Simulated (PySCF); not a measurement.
C₇H₁₀, SMILES `C1=CC2CCC1C2`.

Method: TPSSh/def2-SVP; geometry: GFN2-xTB; program: PySCF. No frequency check shows the geometry to be a minimum.

The calculation's input:

```python
import numpy as np
from pyscf import gto, scf, dft
from pyscf.scf import atom_ks, atom_hf
from scipy.linalg import block_diag

def solve(mol, dm0=None, hcore=None):
    mf = (dft.UKS if mol.spin else dft.RKS)(mol, xc='tpssh')
    mf.grids.level = 3
    mf = mf.density_fit(auxbasis='def2-universal-jkfit')
    mf.conv_tol, mf.max_cycle = 1e-8, 80
    if hcore is not None:
        mf.get_hcore = lambda *args: hcore
    mf.kernel(dm0)
    if not mf.converged:
        mf = mf.newton().run(mf.mo_coeff, mf.mo_occ, max_cycle=30)
    assert mf.converged, 'SCF not converged'
    return mf

mol = gto.M(atom='''
C      1.25625     0.66312    -0.50971
C      1.25625    -0.66308    -0.50976
C      0.08385    -1.11499     0.32226
C     -1.17262    -0.76994    -0.51228
C     -1.17262     0.77000    -0.51222
C      0.08386     1.11497     0.32235
C      0.04200    -0.00012     1.37209
H      1.90514     1.33004    -1.04777
H      1.90513    -1.32996    -1.04788
H      0.11638    -2.14126     0.68037
H     -1.10946    -1.18614    -1.51689
H     -2.06643    -1.16780    -0.03229
H     -1.10946     1.18628    -1.51680
H     -2.06642     1.16783    -0.03220
H      0.11639     2.14122     0.68054
H     -0.86696    -0.00006     1.97166
H      0.91391    -0.00002     2.02483
''', basis='def2-svp', charge=0, spin=0, verbose=4)
mf = solve(mol)
mf.analyze()
# spherically averaged free atoms, for the promolecule
atm = atom_ks.get_atm_nrks(mol, xc='tpssh')
pro = block_diag(*[(atm[a[0]][2] * atm[a[0]][3]) @ atm[a[0]][2].T for a in mol._atom])
np.savez('result.npz', e=mf.e_tot, c=mf.mo_coeff, occ=mf.mo_occ, eps=mf.mo_energy, pro=pro, dip=mf.dip_moment(verbose=0), s2=mf.spin_square()[0])
```

Command:

```sh
OMP_NUM_THREADS=1 python input.py
```

The run took 51 s on 1 thread of Arm Neoverse V2, on a shared host, peak memory 0.67 GiB.

Partitions, critical points and surface values were worked out afterwards from this run's density.

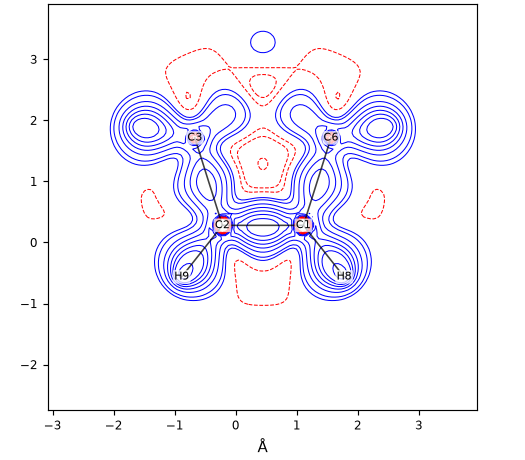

Deformation density (molecule less spherical, spin-averaged free atoms) in the plane of C1, C2, C3, C6, H8 and H9; contours at ±0.05 to ±0.8 e/Å³; solid blue lines: gain, dashed red lines: loss.

### Describe the bonding that the map shows.

C1–C2: +0.70 e/Å³ at the bond critical point (bond length 1.33 Å, Mayer order 1.8). C1–H8 and C2–H9: +0.69 e/Å³ at the bond critical point (bond length 1.07 Å, Mayer order 1.0). C2–C3 and C1–C6: +0.47 e/Å³ at the bond critical point (bond length 1.51 Å, Mayer order 1.0). In all, 3.7 electrons gather in the regions of gain relative to the promolecule.

### Where do the Hirshfeld charges lie?

The highest Hirshfeld charge is on H8 and H9 (+0.04 e), the lowest on C7 (−0.06 e).

| atom | charge (e) |
| --- | --- |
| C1 | −0.05 |
| C2 | −0.05 |
| C3 | −0.02 |
| C4 | −0.06 |
| C5 | −0.06 |
| C6 | −0.02 |
| C7 | −0.06 |
| H8 | +0.04 |
| H9 | +0.04 |
| H10 | +0.03 |
| H11 | +0.03 |
| H12 | +0.03 |
| H13 | +0.03 |
| H14 | +0.03 |
| H15 | +0.03 |
| H16 | +0.03 |
| H17 | +0.03 |
